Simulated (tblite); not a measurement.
## Geometry relaxation, with input and output: C6H15Cl3SSi2 (part 1 of 2)

C6H15Cl3SSi2, computed with GFN2-xTB geometry optimisation, gas phase (tblite 0.8.0).

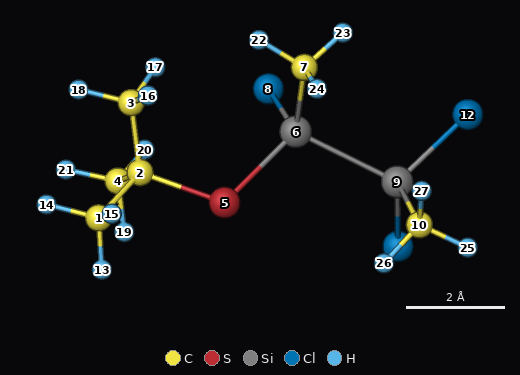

Fig. 1: The starting structure (ball-and-stick view, seen at a tilt; atoms are numbered from 1 in the order of the input).

**Results in brief**

- outcome: converged
- total energy: −1115.8719 eV
- hardware: 1 CPU thread, shared host
- wall time: 8.5 s
- peak memory: 0.23 GiB

**Input**
```
{"job": {"xc": "GFN2-xTB", "basis": "xTB", "kind": "relax"}, "charge": 0, "multiplicity": 1}
C     -2.942700    -0.013200     1.289000
C     -2.023900    -0.153400     0.061700
C     -2.113500     1.113900    -0.767800
C     -2.471500    -1.374300    -0.743400
S     -0.342300    -0.435100     0.772000
Si     1.214700    -0.094400    -0.684600
C      1.469700     1.733500    -0.879800
Cl     0.736000    -0.888600    -2.499100
Si     3.221100    -1.004400     0.080000
C      3.597700    -0.358900     1.767900
Cl     3.162400    -3.051000     0.122000
Cl     4.759900    -0.538800    -1.183600
H     -2.944900    -0.902400     1.936100
H     -3.985300     0.139400     0.967100
H     -2.681500     0.861600     1.911000
H     -1.769700     1.998000    -0.210200
H     -1.563000     1.045500    -1.705300
H     -3.167000     1.306800    -1.049200
H     -2.410100    -2.300700    -0.138800
H     -1.877600    -1.521300    -1.638300
H     -3.518400    -1.264700    -1.046600
H      0.580900     2.223200    -1.285500
H      2.306400     1.955100    -1.542200
H      1.687400     2.200500     0.082500
H      4.553100    -0.752300     2.136800
H      2.818300    -0.635500     2.492500
H      3.683800     0.738100     1.768000
```

The first line tells a small driver script what to run in tblite; the rest is the geometry in Å.

Launched with:
```bash
OMP_NUM_THREADS=1 python <driver script> task.json out
```

**The program's output**
```
step      E/eV     max force
  0   -1115.68349    1.465
  1   -1115.77833    0.533
  2   -1115.79612    0.219
  3   -1115.80723    0.204
  4   -1115.81613    0.233
  5   -1115.82376    0.240
  6   -1115.82873    0.134
  7   -1115.83180    0.129
  8   -1115.83430    0.128
  9   -1115.83721    0.148
 10   -1115.84008    0.104
 11   -1115.84242    0.098
 12   -1115.84450    0.097
 13   -1115.84670    0.138
 14   -1115.84891    0.111
 15   -1115.85076    0.112
 16   -1115.85213    0.095
 17   -1115.85324    0.070
 18   -1115.85421    0.055
 19   -1115.85493    0.056
 20   -1115.85545    0.051
 21   -1115.85597    0.064
 22   -1115.85660    0.068
 23   -1115.85726    0.060
 24   -1115.85781    0.065
 25   -1115.85816    0.045
 26   -1115.85840    0.041
 27   -1115.85860    0.036
 28   -1115.85860    0.036
 29   -1115.85869    0.029
 30   -1115.85891    0.026
 31   -1115.85901    0.035
 32   -1115.85927    0.041
 33   -1115.85947    0.035
 34   -1115.85962    0.029
 35   -1115.85973    0.021
 36   -1115.85986    0.032
 37   -1115.86003    0.034
 38   -1115.86021    0.038
 39   -1115.86039    0.039
 40   -1115.86059    0.036
 41   -1115.86083    0.043
 42   -1115.86110    0.038
 43   -1115.86133    0.033
 44   -1115.86150    0.032
 45   -1115.86165    0.041
 46   -1115.86180    0.044
 47   -1115.86195    0.039
 48   -1115.86209    0.031
 49   -1115.86224    0.028
 50   -1115.86240    0.037
 51   -1115.86260    0.042
 52   -1115.86281    0.034
 53   -1115.86301    0.032
 54   -1115.86322    0.038
 55   -1115.86346    0.045
 56   -1115.86373    0.049
 57   -1115.86397    0.040
 58   -1115.86412    0.024
 59   -1115.86421    0.019
 60   -1115.86427    0.021
 61   -1115.86434    0.024
 62   -1115.86444    0.025
 63   -1115.86455    0.024
 64   -1115.86467    0.025
 65   -1115.86478    0.022
 66   -1115.86488    0.022
 67   -1115.86497    0.022
 68   -1115.86506    0.023
 69   -1115.86516    0.027
 70   -1115.86525    0.028
 71   -1115.86534    0.021
 72   -1115.86542    0.020
 73   -1115.86549    0.021
 74   -1115.86557    0.025
 75   -1115.86565    0.025
 76   -1115.86572    0.022
 77   -1115.86579    0.020
 78   -1115.86586    0.020
 79   -1115.86592    0.019
 80   -1115.86598    0.018
 81   -1115.86603    0.015
 82   -1115.86608    0.015
 83   -1115.86612    0.016
 84   -1115.86618    0.016
 85   -1115.86624    0.016
 86   -1115.86631    0.018
 87   -1115.86637    0.015
 88   -1115.86641    0.013
 89   -1115.86644    0.010
 90   -1115.86646    0.013
 91   -1115.86650    0.016
 92   -1115.86654    0.021
 93   -1115.86660    0.023
 94   -1115.86666    0.020
 95   -1115.86672    0.021
 96   -1115.86680    0.022
 97   -1115.86687    0.019
 98   -1115.86691    0.017
 99   -1115.86694    0.012
100   -1115.86696    0.010
101   -1115.86699    0.013
102   -1115.86702    0.016
103   -1115.86705    0.019
104   -1115.86710    0.019
105   -1115.86714    0.014
106   -1115.86718    0.012
107   -1115.86722    0.014
108   -1115.86725    0.015
109   -1115.86729    0.013
110   -1115.86733    0.014
111   -1115.86736    0.013
112   -1115.86740    0.015
113   -1115.86745    0.016
114   -1115.86750    0.018
115   -1115.86756    0.017
116   -1115.86761    0.011
117   -1115.86765    0.011
118   -1115.86769    0.014
119   -1115.86772    0.015
120   -1115.86776    0.012
121   -1115.86780    0.010
122   -1115.86784    0.010
123   -1115.86786    0.011
124   -1115.86789    0.012
125   -1115.86794    0.015
126   -1115.86802    0.022
127   -1115.86815    0.027
128   -1115.86831    0.032
129   -1115.86845    0.033
130   -1115.86857    0.023
131   -1115.86867    0.031
132   -1115.86877    0.028
133   -1115.86885    0.020
134   -1115.86891    0.018
135   -1115.86896    0.016
136   -1115.86902    0.021
137   -1115.86908    0.027
138   -1115.86915    0.027
139   -1115.86922    0.017
140   -1115.86928    0.019
141   -1115.86934    0.027
142   -1115.86942    0.032
143   -1115.86950    0.028
144   -1115.86957    0.018
145   -1115.86962    0.016
146   -1115.86967    0.017
147   -1115.86971    0.016
148   -1115.86975    0.013
149   -1115.86979    0.014
150   -1115.86984    0.022
151   -1115.86991    0.026
152   -1115.86999    0.024
153   -1115.87007    0.019
154   -1115.87013    0.014
155   -1115.87019    0.015
156   -1115.87025    0.019
157   -1115.87032    0.019
158   -1115.87038    0.016
159   -1115.87043    0.013
160   -1115.87048    0.013
161   -1115.87054    0.017
162   -1115.87059    0.019
163   -1115.87063    0.011
164   -1115.87067    0.011
165   -1115.87071    0.016
166   -1115.87076    0.025
167   -1115.87082    0.024
168   -1115.87086    0.015
169   -1115.87090    0.012
170   -1115.87092    0.014
171   -1115.87095    0.014
172   -1115.87098    0.009
173   -1115.87100    0.009
174   -1115.87101    0.009
175   -1115.87103    0.010
176   -1115.87104    0.007
177   -1115.87105    0.006
178   -1115.87106    0.006
179   -1115.87108    0.010
180   -1115.87110    0.013
181   -1115.87112    0.011
182   -1115.87115    0.012
183   -1115.87118    0.010
184   -1115.87120    0.009
185   -1115.87123    0.010
186   -1115.87125    0.011
187   -1115.87128    0.010
188   -1115.87131    0.010
189   -1115.87133    0.010
190   -1115.87135    0.012
191   -1115.87138    0.015
192   -1115.87140    0.010
193   -1115.87143    0.009
194   -1115.87144    0.010
195   -1115.87146    0.011
196   -1115.87148    0.009
197   -1115.87150    0.009
198   -1115.87152    0.008
199   -1115.87153    0.009
200   -1115.87154    0.011
201   -1115.87156    0.010
202   -1115.87157    0.007
203   -1115.87159    0.008
204   -1115.87161    0.010
205   -1115.87162    0.011
206   -1115.87163    0.007
207   -1115.87164    0.005
208   -1115.87165    0.005
209   -1115.87166    0.008
210   -1115.87166    0.007
211   -1115.87167    0.007
212   -1115.87168    0.006
213   -1115.87169    0.005
214   -1115.87170    0.008
215   -1115.87172    0.009
216   -1115.87173    0.011
217   -1115.87175    0.010
218   -1115.87177    0.013
219   -1115.87178    0.010
220   -1115.87180    0.007
221   -1115.87181    0.006
222   -1115.87181    0.007
223   -1115.87182    0.008
224   -1115.87183    0.006
225   -1115.87184    0.005
226   -1115.87185    0.005
227   -1115.87186    0.005
228   -1115.87186    0.004
229   -1115.87187    0.005
230   -1115.87187    0.005
231   -1115.87187    0.005
232   -1115.87188    0.004
233   -1115.87188    0.003
```

**Trajectory as extended XYZ (Å, eV, eV/Å), 12 frames, from step=0 to step=233**
```
27
Properties=species:S:1:pos:R:3:forces:R:3 step=0 energy=-1115.68349
C    -2.9427   -0.0132    1.2890   -0.4550   0.2660   0.3450
C    -2.0239   -0.1534    0.0617   -0.8210  -0.1710   0.2140
C    -2.1135    1.1139   -0.7678   -0.3690   0.5620  -0.2150
C    -2.4715   -1.3743   -0.7434   -0.1480  -0.4780   0.2860
S    -0.3423   -0.4351    0.7720    0.2260  -0.0940   0.2030
Si    1.2147   -0.0944   -0.6846   -0.0460  -1.0460  -0.0160
C     1.4697    1.7335   -0.8798    0.0440   1.1730  -0.1360
Cl    0.7360   -0.8886   -2.4991   -0.0910   0.0270  -0.0680
Si    3.2211   -1.0044    0.0800   -0.3700  -0.7180  -1.0920
C     3.5977   -0.3589    1.7679    0.3770   0.5570   1.3020
Cl    3.1624   -3.0510    0.1220    0.0210   0.2070   0.0380
Cl    4.7599   -0.5388   -1.1836   -0.1120   0.0410   0.0880
H    -2.9449   -0.9024    1.9361    0.2640   0.2820  -0.3370
H    -3.9853    0.1394    0.9671    0.3680  -0.0680  -0.0390
H    -2.6815    0.8616    1.9110    0.0990  -0.4490  -0.3430
H    -1.7697    1.9980   -0.2102   -0.0180  -0.3970  -0.1260
H    -1.5630    1.0455   -1.7053    0.1370  -0.1070   0.1290
H    -3.1670    1.3068   -1.0492    0.4230  -0.1820   0.2250
H    -2.4101   -2.3007   -0.1388    0.0790   0.5620  -0.2290
H    -1.8776   -1.5213   -1.6383    0.1350   0.0800  -0.0330
H    -3.5184   -1.2647   -1.0466    0.2060   0.0940   0.0590
H     0.5809    2.2232   -1.2855    0.2130   0.0370   0.0340
H     2.3064    1.9551   -1.5422   -0.1080   0.0060   0.0320
H     1.6874    2.2005    0.0825   -0.0540  -0.0180  -0.1340
H     4.5531   -0.7523    2.1368   -0.2570   0.1140   0.0130
H     2.8183   -0.6355    2.4925    0.3140   0.1380  -0.2680
H     3.6838    0.7381    1.7680   -0.0570  -0.4190   0.0690
27
Properties=species:S:1:pos:R:3:forces:R:3 step=21 energy=-1115.85597
C    -2.9554   -0.0127    1.3006   -0.0070   0.0010   0.0080
C    -2.0619   -0.1650    0.0745    0.0590  -0.0100   0.0220
C    -2.0897    1.1007   -0.7672    0.0010  -0.0040   0.0040
C    -2.4587   -1.3852   -0.7424    0.0030   0.0050   0.0030
S    -0.3496   -0.4557    0.7816    0.0140   0.0030   0.0050
Si    1.1648   -0.0983   -0.7189    0.0370   0.0250   0.0100
C     1.4580    1.7812   -0.9181   -0.0050   0.0170  -0.0010
Cl    0.6183   -0.8236   -2.5486    0.0050   0.0110  -0.0020
Si    3.1370   -1.0526    0.0872    0.0080   0.0160   0.0090
C     3.5947   -0.3708    1.8061   -0.0080   0.0020  -0.0050
Cl    3.1670   -3.0787    0.1671   -0.0290   0.0240   0.0000
Cl    4.6461   -0.5009   -1.1786   -0.0330  -0.0040   0.0100
H    -2.8975   -0.8973    1.9290    0.0050  -0.0350  -0.0230
H    -3.9884    0.1319    0.9927   -0.0230  -0.0010  -0.0110
H    -2.6441    0.8412    1.8967    0.0100   0.0270  -0.0220
H    -1.7138    1.9503   -0.2011   -0.0020  -0.0200   0.0140
H    -1.4940    0.9832   -1.6691   -0.0030  -0.0100   0.0020
H    -3.1164    1.3129   -1.0629    0.0020  -0.0030   0.0060
H    -2.3749   -2.2896   -0.1439   -0.0060   0.0240   0.0110
H    -1.8226   -1.4905   -1.6169    0.0080  -0.0010   0.0010
H    -3.4895   -1.2831   -1.0775   -0.0080  -0.0030   0.0050
H     0.6029    2.3020   -1.3409    0.0040  -0.0160  -0.0080
H     2.3092    1.9765   -1.5650   -0.0060  -0.0340   0.0160
H     1.6687    2.2319    0.0484   -0.0030   0.0080  -0.0190
H     4.5427   -0.7768    2.1548   -0.0380   0.0130  -0.0140
H     2.8368   -0.6159    2.5450    0.0080  -0.0030  -0.0380
H     3.6905    0.7115    1.7796    0.0090  -0.0310   0.0180
27
Properties=species:S:1:pos:R:3:forces:R:3 step=42 energy=-1115.86110
C    -2.9545   -0.0203    1.2998   -0.0040   0.0000   0.0030
C    -2.0480   -0.1704    0.0835   -0.0020  -0.0010  -0.0010
C    -2.0762    1.0959   -0.7557   -0.0050  -0.0090  -0.0040
C    -2.4435   -1.3920   -0.7310    0.0040   0.0030   0.0000
S    -0.3372   -0.4533    0.7907    0.0170   0.0110   0.0010
Si    1.1678   -0.0753   -0.7158   -0.0210   0.0250   0.0060
C     1.4570    1.8023   -0.9348    0.0020  -0.0200   0.0000
Cl    0.6237   -0.8045   -2.5459   -0.0020   0.0080   0.0000
Si    3.1315   -1.0393    0.0810    0.0140   0.0320  -0.0110
C     3.5831   -0.3774    1.8074   -0.0090  -0.0080  -0.0120
Cl    3.1014   -3.0625    0.1552    0.0040  -0.0200   0.0010
Cl    4.6390   -0.5103   -1.1942   -0.0210  -0.0100   0.0300
H    -2.8998   -0.9081    1.9238    0.0120   0.0030   0.0220
H    -3.9852    0.1184    0.9801   -0.0100  -0.0030  -0.0130
H    -2.6548    0.8396    1.8930    0.0120  -0.0070   0.0190
H    -1.6944    1.9408   -0.1866    0.0030  -0.0100  -0.0130
H    -1.4872    0.9751   -1.6611    0.0060   0.0140  -0.0010
H    -3.1039    1.3118   -1.0442   -0.0040   0.0060  -0.0020
H    -2.3715   -2.2904   -0.1223    0.0100   0.0000  -0.0070
H    -1.8005   -1.5061   -1.5991    0.0040  -0.0120   0.0020
H    -3.4718   -1.2876   -1.0736    0.0030   0.0030  -0.0040
H     0.6131    2.3119   -1.3923    0.0190  -0.0110   0.0010
H     2.3256    1.9744   -1.5646   -0.0070   0.0110   0.0010
H     1.6478    2.2751    0.0248   -0.0150   0.0040  -0.0150
H     4.5178   -0.7991    2.1688   -0.0060  -0.0140  -0.0100
H     2.8071   -0.6251    2.5252   -0.0010   0.0070   0.0100
H     3.6938    0.7029    1.8001   -0.0030  -0.0040  -0.0010
27
Properties=species:S:1:pos:R:3:forces:R:3 step=63 energy=-1115.86455
C    -2.9422   -0.0309    1.3108   -0.0060   0.0030   0.0110
C    -2.0324   -0.1683    0.0954   -0.0010   0.0010   0.0110
C    -2.0765    1.0942   -0.7488    0.0000  -0.0010   0.0010
C    -2.4052   -1.4003   -0.7136    0.0090  -0.0020   0.0040
S    -0.3165   -0.4127    0.8014    0.0030   0.0070  -0.0170
Si    1.1664   -0.0368   -0.7269    0.0020  -0.0220  -0.0090
C     1.4521    1.8370   -0.9730    0.0020  -0.0030   0.0010
Cl    0.6084   -0.7679   -2.5554    0.0110   0.0060   0.0190
Si    3.1082   -1.0396    0.0757   -0.0180   0.0000  -0.0100
C     3.5505   -0.4069    1.8129    0.0020   0.0040   0.0140
Cl    3.0339   -3.0643    0.1271    0.0020   0.0000  -0.0020
Cl    4.6494   -0.5300   -1.1595    0.0100   0.0050  -0.0160
H    -2.8728   -0.9158    1.9383    0.0080   0.0030   0.0030
H    -3.9747    0.0894    0.9887   -0.0030  -0.0020  -0.0010
H    -2.6573    0.8334    1.9052    0.0060   0.0050   0.0000
H    -1.6838    1.9397   -0.1885   -0.0130   0.0090  -0.0070
H    -1.4978    0.9707   -1.6605   -0.0080   0.0090  -0.0070
H    -3.1077    1.3106   -1.0241    0.0040   0.0000   0.0000
H    -2.3416   -2.2908   -0.0929   -0.0050  -0.0070   0.0000
H    -1.7408   -1.5244   -1.5638   -0.0080   0.0010  -0.0130
H    -3.4257   -1.3032   -1.0815    0.0120  -0.0040   0.0040
H     0.6322    2.3202   -1.4972   -0.0050  -0.0020  -0.0020
H     2.3543    2.0059   -1.5542    0.0060  -0.0020  -0.0010
H     1.5765    2.3417   -0.0194   -0.0040  -0.0020   0.0070
H     4.4623   -0.8677    2.1842    0.0050  -0.0100   0.0060
H     2.7563   -0.6246    2.5200   -0.0130  -0.0040   0.0020
H     3.7045    0.6678    1.8114    0.0030   0.0090   0.0050
```

Hardware used: one thread of Arm Neoverse N1. The machine was shared with other jobs.
